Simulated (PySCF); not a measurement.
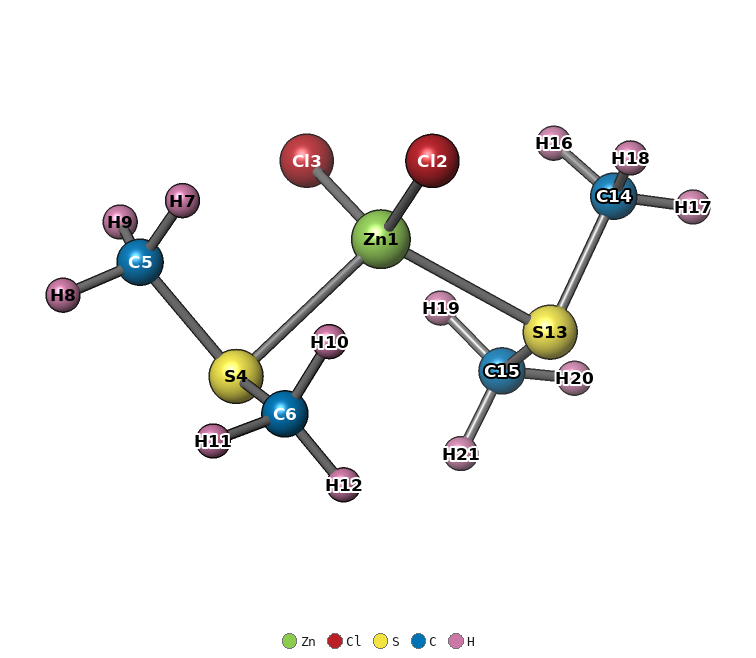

Computed geometry: PBE0-D3(BJ)/def2-SVP optimisation. No frequency run is at hand to confirm it as a minimum. Properties computed with delta-SCF UKS SCAN, pcX-2 on the ionised atom (unc-x2c-TZVPall on a metal), pcseg-1 elsewhere, spin-free X2C (PySCF 2.14.0).

Give the core-electron binding energies (to vacuum; p and d levels without spin–orbit splitting) of Zn1 2p, Cl2 1s, Cl2 2p, S4 1s, S4 2p, C5 1s.

```
atom  level  binding energy (eV)
 Zn1     2p               1033.9
 Cl2     1s               2826.6
 Cl2     2p                204.5
  S4     1s               2478.0
  S4     2p                170.6
  C5     1s                291.6
```

Run time: the PySCF run behind this (21 atoms in its input) took 49 s (wall time) on 2 threads of Intel Xeon 6975P-C, with a peak memory of 1.5 GiB. The host was shared, so the time is rough.
